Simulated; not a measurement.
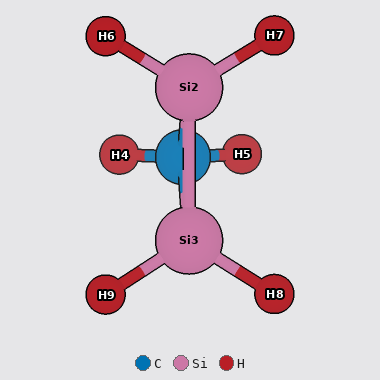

The system is CH₆Si₂ (SMILES C1[SiH2][SiH2]1) with the probe CO; the picture shows it without the atoms that are moved over the map. 
- The probe is moved over a plane parallel to the molecule's main plane, 3.95 Å above it.
- The first coordinate is: x of the probe's C atom; the second: y of the probe's C atom.
- Nothing is relaxed (molecule and probe rigid, the probe upright with C nearest the plane).
- The grid has 11 × 9 points; 72 points were computed and 27 follow by symmetry.
- Points are written as (first, second).
- Energies: cm⁻¹, counted from molecule and probe far apart, each relaxed in its own basis (no counterpoise correction).
- Theory: RKS PBE-D4/def2-SVPD.

Range: x of the probe's C atom from −3.40 to 3.40 Å; y of the probe's C atom from −2.72 to 2.72 Å.

### What will the energy surface look like?

The lowest grid point is at (0.00 Å, 0.00 Å), −485 cm⁻¹ from molecule and probe far apart, each relaxed in its own basis (no counterpoise correction). The highest grid point, (−3.40 Å, −2.72 Å), lies 476 cm⁻¹ above the lowest. On the interpolated surface the easiest way out of the lowest well to the well at about (−3.11 Å, 1.26 Å) passes a barrier of about 330 cm⁻¹. Fitted over the points near the minimum, the curvatures are about 0.018 and 0.041 eV/Å² along the soft and the stiff direction.

```csv
"y of the probe's C atom ↓, x of the probe's C atom →",−3.40,−2.72,−2.04,−1.36,−0.68,0.00,0.68,1.36,2.04,2.72,3.40
2.72,−85,−119,−137,−147,−157,−162,−157,−147,−137,−119,−85
2.04,−138,−162,−152,−166,−216,−244,−216,−166,−152,−162,−138
1.36,−169,−163,−104,−129,−258,−329,−258,−129,−104,−163,−169
0.68,−165,−142,−71,−124,−317,−419,−317,−124,−71,−142,−165
0.00,−145,−144,−128,−219,−398,−485,−398,−219,−128,−144,−145
−0.68,−120,−161,−211,−312,−431,−482,−431,−312,−211,−161,−120
−1.36,−85,−142,−217,−312,−400,−438,−400,−312,−217,−142,−85
−2.04,−45,−96,−165,−253,−340,−382,−340,−253,−165,−96,−45
−2.72,−9,−47,−101,−174,−248,−284,−248,−174,−101,−47,−9
```

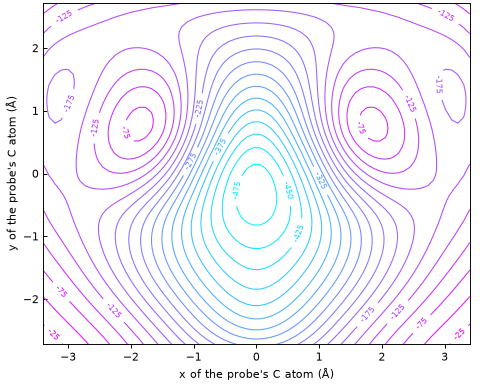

The picture shows contour lines labelled in cm⁻¹. Between grid points the surface is interpolated.

The whole map (72 points run) took 6.9 min on 1 thread of Arm Neoverse V2, on a shared host.
